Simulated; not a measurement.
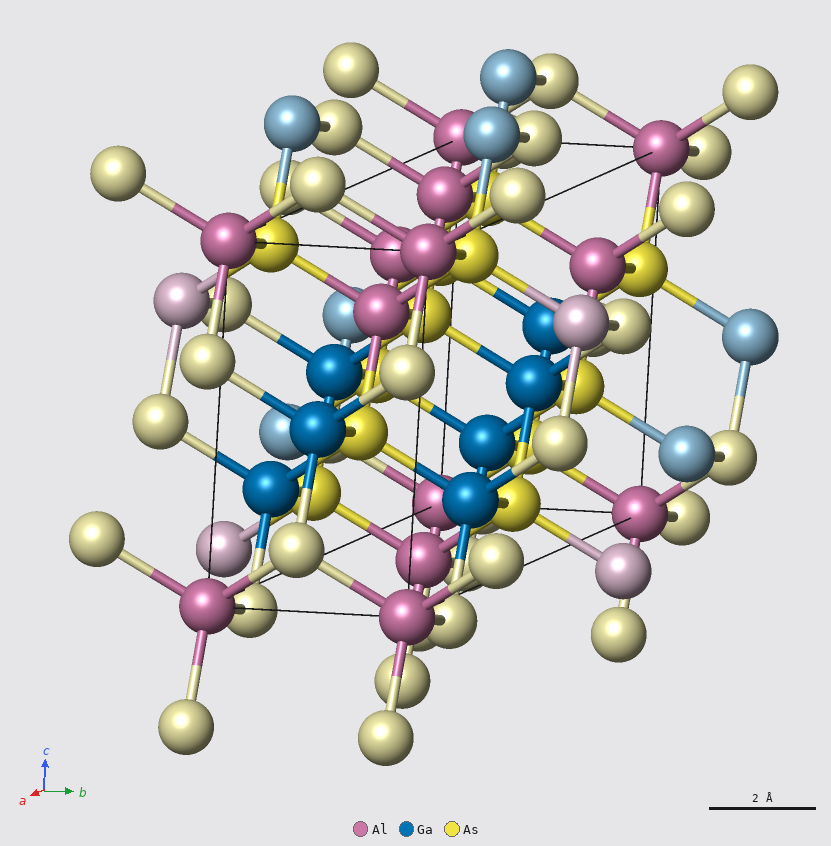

Figure: ball-and-stick view slightly off an axis. The edges of the conventional unit cell are marked. Atoms outside the box are added where they are bonded to one inside, in fainter colours.

AlGaAs2, space group Cm (No. 8), a = 13.30 Å, b = 4.01 Å, c = 6.94 Å, α = 90.00°, β = 100.08°, γ = 90.00°.

Results below were computed with DFT, PBE0, plane waves, PAW; the settings were a basis cut at 420 eV, k-points about 0.46 Å⁻¹ apart, no spin polarisation.

**What is the band gap, if any?**

A semiconductor at this level, with a gap of 2.68 eV, direct.

**What is the computed pressure?**

The computed pressure is 0.2 GPa (compressed: it would expand).

Its origin is a structure type filled with these elements by a generator (whether the compound takes this form wasn't checked). Earlier steps of the study, as a rule a relaxation of our own, may have changed the cell and positions, so they can lie some per cent off the listed ones. The program was used for an electronic-structure calculation on it.

Run time: the PBE0 single point behind this (8 atoms in its input) took 8.1 min (wall time) on 4 threads of Intel Xeon at 2.5 GHz (Skylake/Cascade Lake), with a peak memory of 3.1 GiB. The host was shared, so the time is rough. The program was a development build.
